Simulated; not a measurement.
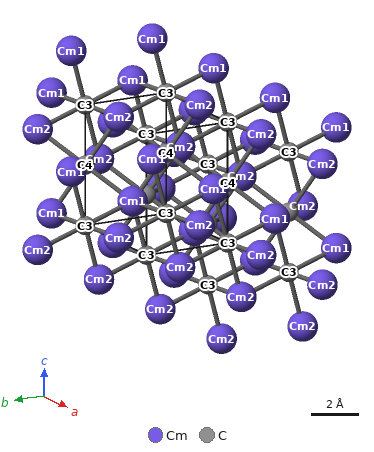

Solid CmC (built on the antiNiAs type) (coarse preliminary run), before the relaxation. A ball-and-stick model of the cell of the calculation, repeated 2 × 1 × 1 with one cell outlined, seen from a free direction.

Case: volume 17.537 Å^3/atom.

All numbers below come from an electronic-structure code, DFT PBEsol, scalar-relativistic, plane waves, PAW.

Input
```yaml
crystal:
  lattice:
    - [3.6551018124, 0.0, 0.0]
    - [-1.8275509062, 3.1654110229, 0.0]
    - [0.0, 0.0, 6.0628737869]
  atoms:
    - { symbol: Cm, position: [0.3333333333, 0.6666666667, 0.25], spin: 6.96 }
    - { symbol: Cm, position: [0.6666666667, 0.3333333333, 0.75], spin: 6.96 }
    - { symbol: C, position: [0.0, 0.0, 0.0] }
    - { symbol: C, position: [0.0, 0.0, 0.5] }
basis:
  ecutwfc: 420
  ecutrho_ratio: 4
kpoints:
  mp_grid: { grid: [6, 6, 4] }
hamiltonian:
  xc: pbesol
scf:
  occupations: { method: gaussian, width: 0.05 }
output:
  forces: true
  stress: true
  eigenvalues: true
  populations: true
magnetization:
  spin_polarized: true
relax:
  f_tol: 0.04
  max_steps: 40
  cell: { stress_tol: 0.4, fix: [volume] }
```

What does the optimiser find from here?

Answer. No atom moves by more than 0.005 Å relative to the cell. The drawn cell changes at constant volume: a = b 3.655 → 3.645 Å (−0.3 %), c 6.063 → 6.097 Å (+0.6 %). The space group stays P6_3/mmc (No. 194). The energy falls by 0.9 meV per cell of the calculation in 1 accepted move (3 points after the start). All forces vanish by symmetry, so only the cell relaxes. The pressure goes from −12.44 to −12.53 GPa. The line search rejected the trial step at point 1 of the run. At 1 point the geometry stayed and the basis and grid were re-selected for the new cell (energy shift of 0.1 meV per cell of the calculation at most each time). The run may lie on a higher electronic state than the lowest, so the end point isn't shown to be the ground-state structure.

History of the run:

```tsv
step	E − E(0), meV/atom	pressure, GPa	note
0	0.00	-12.44	
1	0.00	-12.73	rejected
2	-0.21	-12.53	
3	-0.23	-12.53	same geometry, new basis
```

The structure at the end:

```
Cm C
1.0
     3.64480    0.00000    0.00000
    -1.82240    3.15649    0.00000
     0.00000    0.00000    6.09720
Cm C
2 2
Direct
  0.33333 0.66667 0.25000
  0.66667 0.33333 0.75000
  0.00000 0.00000 0.00000
  0.00000 0.00000 0.50000
```

Cost: the PBEsol fixed-volume relaxation behind this (4 atoms in its input) needed 12 s of wall time on 4 threads (processor not recorded). The program was a development build.
